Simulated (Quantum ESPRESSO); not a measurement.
**Single-point calculation, with input and output: CoSi2**

CoSi2 (I4/mmm, 3 atoms in the cell), computed with Kohn-Sham DFT of a periodic cell, PBE, GBRV 1.5 PBE, no spin polarisation (Quantum ESPRESSO 7.5).

The structure was built on a prototype by a generator; it need not be a known phase.

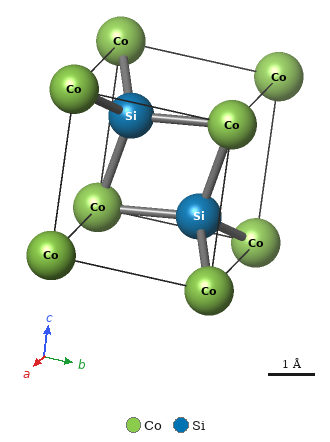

**Figure 1.** The input geometry (ball-and-stick view of the reduced cell, seen slightly off an axis). Near neighbours in the crystal (not all of them lie inside the picture): Co has 8 Si at 2.33 Å; Si has 4 Co at 2.33 Å.

Input file
```
&CONTROL
  calculation = 'scf'
  prefix = 'pwscf'
  outdir = './tmp'
  pseudo_dir = './pseudo'
  tprnfor = .true.
  tstress = .true.
  disk_io = 'nowf'
/
&SYSTEM
  ibrav = 0
  nat = 3
  ntyp = 2
  ecutwfc = 56
  ecutrho = 448
  nbnd = 19
  occupations = 'smearing'
  smearing = 'mp'
  degauss = 0.00734986
/
&ELECTRONS
  conv_thr = 6d-10
  electron_maxstep = 120
  mixing_beta = 0.5
/
ATOMIC_SPECIES
Co    58.9332 co_pbe_v1.2.uspp.F.UPF
Si    28.0850 si_pbe_v1.uspp.F.UPF
CELL_PARAMETERS angstrom
   0.0000000000    2.6985520800    2.6717807300
   2.6985520800    0.0000000000    2.6717807300
   2.6985520800    2.6985520800    0.0000000000
ATOMIC_POSITIONS crystal
Co     0.0000000000    0.0000000000    0.0000000000
Si     0.2500000000    0.2500000000    0.2500000000
Si     0.7500000000    0.7500000000    0.7500000000
K_POINTS automatic
16 16 16 0 0 0
```

Machine: 1 thread of Intel Xeon @ 2.90GHz (Ice Lake), 192 GiB of memory available, shared host.

Command:
```bash
OMP_NUM_THREADS=1 pw.x -in pw.in > pw.out
```

Log
```
This program is part of the open-source Quantum ESPRESSO suite
     for quantum simulation of materials; please cite
         "P. Giannozzi et al., J. Phys.:Condens. Matter 21 395502 (2009);
         "P. Giannozzi et al., J. Phys.:Condens. Matter 29 465901 (2017);
         "P. Giannozzi et al., J. Chem. Phys. 152 154105 (2020);
          URL
     in publications or presentations arising from this work. More details at

     Message from routine setup:
     using ibrav=0 with symmetry is DISCOURAGED, use correct ibrav instead

     G-vector sticks info
     --------------------
     sticks:   dense  smooth     PW     G-vecs:    dense   smooth      PW
     Sum        1601     801    253                42055    14889    2597

     Using Slab Decomposition

     bravais-lattice index     =            0
     lattice parameter (alat)  =       7.1761  a.u.
     unit-cell volume          =     262.5966 (a.u.)^3
     number of atoms/cell      =            3
     number of atomic types    =            2
     number of electrons       =        25.00
     number of Kohn-Sham states=           19
     kinetic-energy cutoff     =      56.0000  Ry
     charge density cutoff     =     448.0000  Ry
     scf convergence threshold =      6.0E-10
     mixing beta               =       0.5000
     number of iterations used =            8  plain     mixing
     Exchange-correlation= SLA  PW   PBE  PBE
                           (   1   4   3   4   0   0   0)

     celldm(1)=   7.176133  celldm(2)=   0.000000  celldm(3)=   0.000000
     celldm(4)=   0.000000  celldm(5)=   0.000000  celldm(6)=   0.000000

     crystal axes: (cart. coord. in units of alat)
               a(1) = (   0.000000   0.710623   0.703573 )
               a(2) = (   0.710623   0.000000   0.703573 )
               a(3) = (   0.710623   0.710623   0.000000 )

     reciprocal axes: (cart. coord. in units 2 pi/alat)
               b(1) = ( -0.703608  0.703608  0.710658 )
               b(2) = (  0.703608 -0.703608  0.710658 )
               b(3) = (  0.703608  0.703608 -0.710658 )

     PseudoPot. # 1 for Co read from file:
     co_pbe_v1.2.uspp.F.UPF
     Pseudo is Ultrasoft + core correction, Zval = 17.0
     Generated by new atomic code, or converted to UPF format
     Using radial grid of  863 points,  6 beta functions with:
                l(1) =   0
                l(2) =   0
                l(3) =   1
                l(4) =   1
                l(5) =   2
                l(6) =   2
     Q(r) pseudized with  8 coefficients,  rinner =    1.200   1.200   1.200
                                                       1.200   1.200

     PseudoPot. # 2 for Si read from file:
     si_pbe_v1.uspp.F.UPF
     Pseudo is Ultrasoft + core correction, Zval =  4.0
     Generated by new atomic code, or converted to UPF format
     Using radial grid of  899 points,  6 beta functions with:
                l(1) =   0
                l(2) =   0
                l(3) =   1
                l(4) =   1
                l(5) =   2
                l(6) =   2
     Q(r) pseudized with  8 coefficients,  rinner =    0.900   0.900   0.900
                                                       0.900   0.900

     atomic species   valence    mass     pseudopotential
     Co               17.00    58.93320     Co( 1.00)
     Si                4.00    28.08500     Si( 1.00)

     16 Sym. Ops., with inversion, found

   Cartesian axes

     site n.     atom                  positions (alat units)
         1        Co     tau(   1) = (   0.0000000   0.0000000   0.0000000  )
         2        Si     tau(   2) = (   0.3553115   0.3553115   0.3517865  )
         3        Si     tau(   3) = (   1.0659344   1.0659344   1.0553596  )

     number of k points=   349  Methfessel-Paxton smearing, width (Ry)=  0.0073

     Number of k-points >= 100: set verbosity='high' to print them.

     Dense  grid:    42055 G-vectors     FFT dimensions: (  50,  50,  50)

     Smooth grid:    14889 G-vectors     FFT dimensions: (  36,  36,  36)

     Check: negative core charge=   -0.000010

     Initial potential from superposition of free atoms

     starting charge      23.9987, renormalised to      25.0000
     Starting wfcs are   21 randomized atomic wfcs

     Self-consistent Calculation

     iteration #  1     ecut=    56.00 Ry     beta= 0.50
     Davidson diagonalization with overlap
     ethr =  1.00E-02,  avg # of iterations =  4.3

     total energy              =    -307.73019935 Ry
     estimated scf accuracy    <      16.57151884 Ry

     iteration #  2     ecut=    56.00 Ry     beta= 0.50
     Davidson diagonalization with overlap
     ethr =  1.00E-02,  avg # of iterations =  3.0

     total energy              =    -317.14022950 Ry
     estimated scf accuracy    <      34.24093866 Ry

     iteration #  3     ecut=    56.00 Ry     beta= 0.50
     Davidson diagonalization with overlap
     ethr =  1.00E-02,  avg # of iterations =  2.0

     total energy              =    -317.71782432 Ry
     estimated scf accuracy    <       7.32125241 Ry

     iteration #  4     ecut=    56.00 Ry     beta= 0.50
     Davidson diagonalization with overlap
     ethr =  1.00E-02,  avg # of iterations =  1.6

     total energy              =    -317.96250358 Ry
     estimated scf accuracy    <       1.63416472 Ry

     iteration #  5     ecut=    56.00 Ry     beta= 0.50
     Davidson diagonalization with overlap
     ethr =  6.54E-03,  avg # of iterations =  1.0

     total energy              =    -317.53434479 Ry
     estimated scf accuracy    <       1.04778379 Ry

     iteration #  6     ecut=    56.00 Ry     beta= 0.50
     Davidson diagonalization with overlap
     ethr =  4.19E-03,  avg # of iterations =  1.8

     total energy              =    -317.85274216 Ry
     estimated scf accuracy    <       0.84504688 Ry

     iteration #  7     ecut=    56.00 Ry     beta= 0.50
     Davidson diagonalization with overlap
     ethr =  3.38E-03,  avg # of iterations =  1.0

     total energy              =    -317.83428934 Ry
     estimated scf accuracy    <       0.74652337 Ry

     iteration #  8     ecut=    56.00 Ry     beta= 0.50
     Davidson diagonalization with overlap
     ethr =  2.99E-03,  avg # of iterations =  1.0

     total energy              =    -317.78304717 Ry
     estimated scf accuracy    <       0.55661126 Ry

     iteration #  9     ecut=    56.00 Ry     beta= 0.50
     Davidson diagonalization with overlap
     ethr =  2.23E-03,  avg # of iterations =  1.0

     total energy              =    -317.76930771 Ry
     estimated scf accuracy    <       0.13540511 Ry

     iteration # 10     ecut=    56.00 Ry     beta= 0.50
     Davidson diagonalization with overlap
     ethr =  5.42E-04,  avg # of iterations =  1.3

     total energy              =    -317.78272431 Ry
     estimated scf accuracy    <       0.00179310 Ry

     iteration # 11     ecut=    56.00 Ry     beta= 0.50
     Davidson diagonalization with overlap
     ethr =  7.17E-06,  avg # of iterations =  3.5

     total energy              =    -317.78306890 Ry
     estimated scf accuracy    <       0.00126133 Ry

     iteration # 12     ecut=    56.00 Ry     beta= 0.50
     Davidson diagonalization with overlap
     ethr =  5.05E-06,  avg # of iterations =  1.0

     total energy              =    -317.78258651 Ry
     estimated scf accuracy    <       0.00272861 Ry

     iteration # 13     ecut=    56.00 Ry     beta= 0.50
     Davidson diagonalization with overlap
     ethr =  5.05E-06,  avg # of iterations =  1.0

     total energy              =    -317.78279584 Ry
     estimated scf accuracy    <       0.00002679 Ry

     iteration # 14     ecut=    56.00 Ry     beta= 0.50
     Davidson diagonalization with overlap
     ethr =  1.07E-07,  avg # of iterations =  2.4

     total energy              =    -317.78279851 Ry
     estimated scf accuracy    <       0.00001731 Ry

     iteration # 15     ecut=    56.00 Ry     beta= 0.50
     Davidson diagonalization with overlap
     ethr =  6.92E-08,  avg # of iterations =  1.0

     total energy              =    -317.78279552 Ry
     estimated scf accuracy    <       0.00001376 Ry

     iteration # 16     ecut=    56.00 Ry     beta= 0.50
     Davidson diagonalization with overlap
     ethr =  5.50E-08,  avg # of iterations =  1.0

     total energy              =    -317.78279535 Ry
     estimated scf accuracy    <       0.00000591 Ry

     iteration # 17     ecut=    56.00 Ry     beta= 0.50
     Davidson diagonalization with overlap
     ethr =  2.36E-08,  avg # of iterations =  1.0

     total energy              =    -317.78279549 Ry
     estimated scf accuracy    <       0.00000072 Ry

     iteration # 18     ecut=    56.00 Ry     beta= 0.50
     Davidson diagonalization with overlap
     ethr =  2.87E-09,  avg # of iterations =  1.8

     total energy              =    -317.78279556 Ry
     estimated scf accuracy    <          9.0E-09 Ry

     iteration # 19     ecut=    56.00 Ry     beta= 0.50
     Davidson diagonalization with overlap
     ethr =  3.60E-11,  avg # of iterations =  4.5

     total energy              =    -317.78279557 Ry
     estimated scf accuracy    <       0.00000001 Ry

     iteration # 20     ecut=    56.00 Ry     beta= 0.50
     Davidson diagonalization with overlap
     ethr =  3.60E-11,  avg # of iterations =  1.0

     total energy              =    -317.78279557 Ry
     estimated scf accuracy    <          7.2E-10 Ry

     iteration # 21     ecut=    56.00 Ry     beta= 0.50
     Davidson diagonalization with overlap
     ethr =  2.86E-12,  avg # of iterations =  1.6

     End of self-consistent calculation

     Number of k-points >= 100: set verbosity='high' to print the bands.

     the Fermi energy is    12.5629 ev

!    total energy              =    -317.78279557 Ry
     estimated scf accuracy    <          1.0E-12 Ry
     smearing contrib. (-TS)   =      -0.00001247 Ry
     internal energy E=F+TS    =    -317.78278310 Ry

     The total energy is F=E-TS. E is the sum of the following terms:
     one-electron contribution =    -239.00641688 Ry
     hartree contribution      =     132.43713454 Ry
     xc contribution           =     -41.54116911 Ry
     ewald contribution        =    -169.67233166 Ry

     convergence has been achieved in  21 iterations

     Forces acting on atoms (cartesian axes, Ry/au):

     atom    1 type  1   force =     0.00000000    0.00000000    0.00000000
     atom    2 type  2   force =     0.00000000   -0.00000000   -0.00000000
     atom    3 type  2   force =    -0.00000000    0.00000000    0.00000000

     Total force =     0.000000     Total SCF correction =     0.000000

     Computing stress (Cartesian axis) and pressure

          total   stress  (Ry/bohr**3)                   (kbar)     P=      -20.20
  -0.00015598   0.00000000  -0.00000000          -22.94        0.00       -0.00
   0.00000000  -0.00015598   0.00000000            0.00      -22.94        0.00
  -0.00000000   0.00000000  -0.00010000           -0.00        0.00      -14.71

=------------------------------------------------------------------------------=
   JOB DONE.
=------------------------------------------------------------------------------=
```

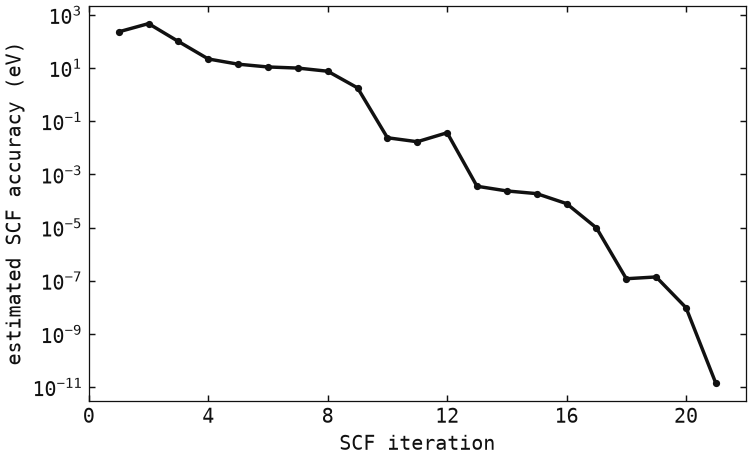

**Figure 2.** Convergence of the self-consistent field: estimated SCF accuracy against the iteration. The field takes 21 iterations in all.

Summary

- outcome: converged
- space group (tolerance 0.01 Å): I4/mmm (139)
- electrons treated: 25
- free energy: −4323.6552 eV
- Fermi energy: 12.563 eV
- gap on the k-point mesh: none (metallic)
- pressure: −2.02 GPa
- largest force (length of the vector): under 0.001 eV/Å
- wall time: 5.1 min
- peak memory: 0.37 GiB

Notes

The run has no spin polarisation, so a magnetic state may lie lower.
